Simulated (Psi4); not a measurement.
**PF3: geometry relaxation (part 1 of 3)**

PF3, SMILES FP(F)F, computed with CAM-B3LYP/6-31G*, RKS (Psi4 1.11).

The run did not end well. The geometry comes from this level: PBE0-D4/def2-TZVP.

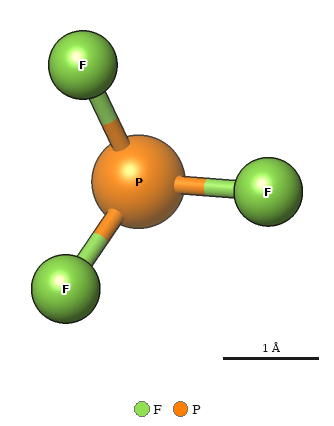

The structure as given in the input (ball-and-stick view, seen on its broad side).

**Input (f3p.in)**
```
memory 1600 mb

molecule {
  0 1
  F      0.834400    -0.663200     0.874500
  P     -0.297500     0.314600     0.392300
  F     -1.061900    -0.696500    -0.536900
  F      0.525000     1.045200    -0.730000
  units angstrom
  symmetry c1
}

set globals {
  basis 6-31G*
  puream true
  scf_type pk
  dft_radial_points 15
  dft_spherical_points 26
  g_convergence gau_tight
  geom_maxiter 50
}

opt('cam-b3lyp')
```

Launch command:
```bash
psi4 f3p.in f3p.out -n 1
```

**Log**
```
Psi4 1.11 release

gradient() will perform analytic gradient computation.

   => Loading Basis Set <=

    Name: 6-31G*
    Role: ORBITAL
    Keyword: BASIS

         ---------------------------------------------------------
                                   SCF
                              RKS Reference
                        1 Threads,   1525 MiB Core
         ---------------------------------------------------------

  ==> Geometry <==

    Molecular point group: c1
    Full point group: C1

    Geometry (in Angstrom), charge = 0, multiplicity = 1:

       Center              X                  Y                   Z               Mass
    ------------   -----------------  -----------------  -----------------  -----------------
         F            0.874899157753    -0.706048605211     0.821117161124    18.998403162730
         P           -0.257000842247     0.271751394789     0.338917161124    30.973761998420
         F           -1.021400842247    -0.739348605211    -0.590282838876    18.998403162730
         F            0.565499157753     1.002351394789    -0.783382838876    18.998403162730

  Running in c1 symmetry.

  Rotational constants: A =      0.25828  B =      0.25827  C =      0.15876 [cm^-1]
  Rotational constants: A =   7743.11269  B =   7742.64727  C =   4759.56530 [MHz]
  Nuclear repulsion =  190.762092500676346

  Charge       = 0
  Multiplicity = 1
  Electrons    = 42
  Nalpha       = 21
  Nbeta        = 21

  ==> Algorithm <==

  SCF Algorithm Type is PK.
  DIIS enabled.
  MOM disabled.
  Fractional occupation disabled.
  Guess Type is SAD.
  Energy threshold   = 1.00e-08
  Density threshold  = 1.00e-08
  Integral threshold = 1.00e-12

  ==> Primary Basis <==

  Basis Set: 6-31G*
    Blend: 6-31G*
    Number of shells: 26
    Number of basis functions: 60
    Number of Cartesian functions: 64
    Spherical Harmonics?: true
    Max angular momentum: 2

  ==> DFT Potential <==

   => LibXC <=

    Version 7.1.2

   => Composite Functional: CAM-B3LYP <=

    CAM-B3LYP Hyb-GGA Exchange-Correlation Functional

    Deriv               =              1
    GGA                 =           TRUE
    Meta                =          FALSE

    Exchange Hybrid     =           TRUE
    MP2 Hybrid          =          FALSE

   => Exchange Functionals <=

    0.3500         Becke 88 [omega = 0.3300]
    0.4600   Short-range recipe for B88 functional - erf [omega = 0.3300]

   => Exact (HF) Exchange <=

    0.4600            HF,LR [omega = 0.3300]
    0.1900               HF

   => Correlation Functionals <=

    0.1900   Vosko, Wilk & Nusair (VWN5)
    0.8100   Lee, Yang & Parr

   => LibXC Density Thresholds  <==

    XC_HYB_GGA_XC_CAM_B3LYP:  1.00E-14

   => Molecular Quadrature <=

    Radial Scheme          =       TREUTLER
    Pruning Scheme         =           NONE
    Nuclear Scheme         =       TREUTLER

    Blocking Scheme        =         OCTREE
    BS radius alpha        =              1
    Pruning alpha          =              1
    Radial Points          =             15
    Spherical Points       =             26
    Total Points           =           1536
    Total Blocks           =             24
    Max Points             =            143
    Max Functions          =             59
    Weights Tolerance      =       1.00E-15

  ==> Integral Setup <==

  Using in-core PK algorithm.
   Calculation information:
      Number of atoms:                   4
      Number of AO shells:              26
      Number of primitives:             72
      Number of atomic orbitals:        64
      Number of basis functions:        60

      Integral cutoff                 1.00e-12
      Number of threads:                 1

  Performing in-core PK
  Using 5026095 doubles for integral storage.
  We computed 58015 shell quartets total.
  Whereas there are 61776 unique shell quartets.

  Computing range-separated integrals for PK
  We computed 58015 wK shell quartets total.
  Whereas there are 61776 wK unique shell quartets.

  ==> DiskJK: Disk-Based J/K Matrices <==

    J tasked:                  Yes
    K tasked:                  Yes
    wK tasked:                 Yes
    Omega:               3.300E-01
    Memory [MiB]:             1141
    Schwarz Cutoff:          1E-12

  Cached 100.0% of DFT collocation blocks in 0.003 [GiB].

  Minimum eigenvalue in the overlap matrix is 4.3869301573E-02.
  Reciprocal condition number of the overlap matrix is 1.3245052358E-02.
    Using symmetric orthogonalization.

  ==> Pre-Iterations <==

  SCF Guess: Superposition of Atomic Densities via on-the-fly atomic UHF (no occupation information).

   -------------------------
    Irrep   Nso     Nmo
   -------------------------
     A         60      60
   -------------------------
    Total      60      60
   -------------------------

  ==> Iterations <==

                        Total Energy        Delta E     RMS |[F,P]|

   @RKS iter SAD:  -640.45752509771319   -6.40458e+02   0.00000e+00
   @RKS iter   1:  -640.76513240389818   -3.07607e-01   8.15951e-03 ADIIS/DIIS
   @RKS iter   2:  -640.73918019522102    2.59522e-02   9.72568e-03 ADIIS/DIIS
   @RKS iter   3:  -640.84232001565204   -1.03140e-01   2.52978e-04 ADIIS/DIIS
   @RKS iter   4:  -640.84242026472600   -1.00249e-04   4.19868e-05 DIIS
   @RKS iter   5:  -640.84242426010917   -3.99538e-06   1.24151e-05 DIIS
   @RKS iter   6:  -640.84242440932189   -1.49213e-07   7.06556e-06 DIIS
   @RKS iter   7:  -640.84242446592543   -5.66035e-08   8.71081e-07 DIIS
   @RKS iter   8:  -640.84242446737846   -1.45303e-09   1.08114e-07 DIIS
   @RKS iter   9:  -640.84242446741132   -3.28555e-11   2.24437e-08 DIIS
   @RKS iter  10:  -640.84242446741348   -2.16005e-12   3.95057e-09 DIIS
  Energy and wave function converged.

  ==> Post-Iterations <==

   Electrons on quadrature grid:
      Ntotal   =   41.9929664205 ; deviation = -7.034e-03

    Orbital Energies [Eh]
    ---------------------

    Doubly Occupied:

       1A    -77.331869     2A    -24.798781     3A    -24.798323
       4A    -24.797108     5A     -6.777718     6A     -4.937989
       7A     -4.937919     8A     -4.930177     9A     -1.352753
      10A     -1.297472    11A     -1.297114    12A     -0.744138
      13A     -0.626442    14A     -0.622907    15A     -0.595825
      16A     -0.549151    17A     -0.546559    18A     -0.515583
      19A     -0.510697    20A     -0.492817    21A     -0.375834

    Virtual:

      22A      0.056971    23A      0.061321    24A      0.174645
      25A      0.279656    26A      0.362766    27A      0.368574
      28A      0.370948    29A      0.667192    30A      0.667862
      31A      0.692196    32A      0.984224    33A      0.987632
      34A      1.224191    35A      1.225375    36A      1.236289
      37A      1.295622    38A      1.298407    39A      1.341889
      40A      1.352564    41A      1.446275    42A      1.450030
      43A      1.705559    44A      1.713716    45A      1.831529
      46A      1.842908    47A      1.859092    48A      1.877478
      49A      1.881119    50A      1.895407    51A      1.950174
      52A      1.955467    53A      1.991083    54A      2.053361
      55A      2.158492    56A      2.168811    57A      2.216470
      58A      2.736446    59A      2.964583    60A      2.974560

    Final Occupation by Irrep:
              A
    DOCC [    21 ]
    NA   [    21 ]
    NB   [    21 ]

  @RKS Final Energy:  -640.84242446741348

   => Energetics <=

    Nuclear Repulsion Energy =            190.7620925006763457
    One-Electron Energy =               -1269.0974578363441196
    Two-Electron Energy =                 478.7095867490244814
    DFT Exchange-Correlation Energy =     -41.2166458807702156
    Empirical Dispersion Energy =           0.0000000000000000
    VV10 Nonlocal Energy =                  0.0000000000000000
    Total Energy =                       -640.8424244674134798

Computation Completed

Properties will be evaluated at   0.000000,   0.000000,   0.000000 [a0]

Properties computed using the SCF density matrix

 Multipole Moments:

 ------------------------------------------------------------------------------------
     Multipole            Electronic (a.u.)      Nuclear  (a.u.)        Total (a.u.)
 ------------------------------------------------------------------------------------

 L = 1.  Multiply by 2.5417464519 to convert [e a0] to [Debye]
 Dipole X            :         -0.0188210           -0.1588038           -0.1776248
 Dipole Y            :          0.0400618            0.1679184            0.2079801
 Dipole Z            :          0.0299907            0.2094209            0.2394116
 Magnitude           :                                                    0.3634890

 ------------------------------------------------------------------------------------

	total time  =          2 seconds =       0.03 minutes

         ------------------------------------------------------------
                                   SCF GRAD
         ------------------------------------------------------------

  ==> Geometry <==

    Molecular point group: c1
    Full point group: C1

    Geometry (in Angstrom), charge = 0, multiplicity = 1:

       Center              X                  Y                   Z               Mass
    ------------   -----------------  -----------------  -----------------  -----------------
         F            0.874899157753    -0.706048605211     0.821117161124    18.998403162730
         P           -0.257000842247     0.271751394789     0.338917161124    30.973761998420
         F           -1.021400842247    -0.739348605211    -0.590282838876    18.998403162730
         F            0.565499157753     1.002351394789    -0.783382838876    18.998403162730

  Nuclear repulsion =  190.762092500676346

  ==> Basis Set <==

  Basis Set: 6-31G*
    Blend: 6-31G*
    Number of shells: 26
    Number of basis functions: 60
    Number of Cartesian functions: 64
    Spherical Harmonics?: true
    Max angular momentum: 2

  ==> DirectJKGrad: Integral-Direct SCF Gradients <==

    Gradient:                    1
    J tasked:                  Yes
    K tasked:                  Yes
    wK tasked:                 Yes
    Omega:               3.300E-01
    Integrals threads:           1
    Schwarz Cutoff:          1E-12

   => Molecular Quadrature <=

    Radial Scheme          =       TREUTLER
    Pruning Scheme         =           NONE
    Nuclear Scheme         =       TREUTLER

    Blocking Scheme        =         OCTREE
    BS radius alpha        =              1
    Pruning alpha          =              1
    Radial Points          =             15
    Spherical Points       =             26
    Total Points           =           1536
    Total Blocks           =             24
    Max Points             =            143
    Max Functions          =             59
    Weights Tolerance      =       1.00E-15

  -Total Gradient:
     Atom            X                  Y                   Z
    ------   -----------------  -----------------  -----------------
       1       -0.017522272181     0.004017795525     0.004560866466
       2        0.011460412805    -0.004046093312    -0.011864575347
       3       -0.004448798463     0.009961241658     0.020458620001
       4       -0.028773959863     0.026817178601     0.024844139684

	total time  =          3 seconds =       0.05 minutes

    			-----------------------------------------

    			 OPTKING 3.0: for geometry optimizations

    			        with contributions from

    			-----------------------------------------

	                            ===> Fragment 1 <==

	 Z (Atomic Numbers)          Masses                          Geom
	       9.000000            18.998403          1.65331980 -1.33423850  1.55168655
	      15.000000            30.973762         -0.48566121  0.51353571  0.64046061
	       9.000000            18.998403         -1.93016786 -1.39716638 -1.11547290
	       9.000000            18.998403          1.06863853  1.89416962 -1.48037902

	 - Coordinate -           - BOHR/RAD -       - ANG/DEG -
	 R(1,2)           =         2.969822           1.571562
	 R(2,3)           =         2.969964           1.571637
	 R(2,4)           =         2.969841           1.571572
	 B(1,2,3)         =         1.702611          97.552439
	 B(1,2,4)         =         1.702590          97.551230
	 B(3,2,4)         =         1.702593          97.551370
	 O(1,2,3,4)       =         1.370025          78.496639
	 O(3,2,1,4)       =        -1.370023         -78.496548
	 O(4,2,1,3)       =         1.370037          78.497336

	        --- Internal Coordinate Step in ANG or DEG, aJ/ANG or AJ/DEG ---
	-------------------------------------------------------------------------------
	           Coordinate      Previous         Force          Change          New
	           ----------      --------        ------          ------        ------
	               R(1,2)       1.57156        0.06693        0.00746       1.57902
	               R(2,3)       1.57164        0.08808        0.00982       1.58146
	               R(2,4)       1.57157        0.06016        0.00671       1.57828
	             B(1,2,3)      97.55244        0.00103        2.47790     100.03034
	             B(1,2,4)      97.55123       -0.00140       -5.05072      92.50051
	             B(3,2,4)      97.55137       -0.00067       -2.42972      95.12165
	           O(1,2,3,4)      78.49664        0.00036        0.89909      79.39573
	           O(3,2,1,4)     -78.49655        0.00011       -0.00506     -78.50161
	           O(4,2,1,3)      78.49734        0.00147        5.32490      83.82224
	-------------------------------------------------------------------------------

	                                 ==> Convergence Check <==

	Measures of convergence in internal coordinates in au.

	Criteria marked as inactive (o), active & met (*), and active & unmet ( ).
```

Time and hardware: the Psi4 run behind this (4 atoms in its input) was stopped at its time limit after 2.2 min of wall time on one thread of Intel Xeon Platinum 8488C (Sapphire Rapids). The host was shared, so the time is rough.
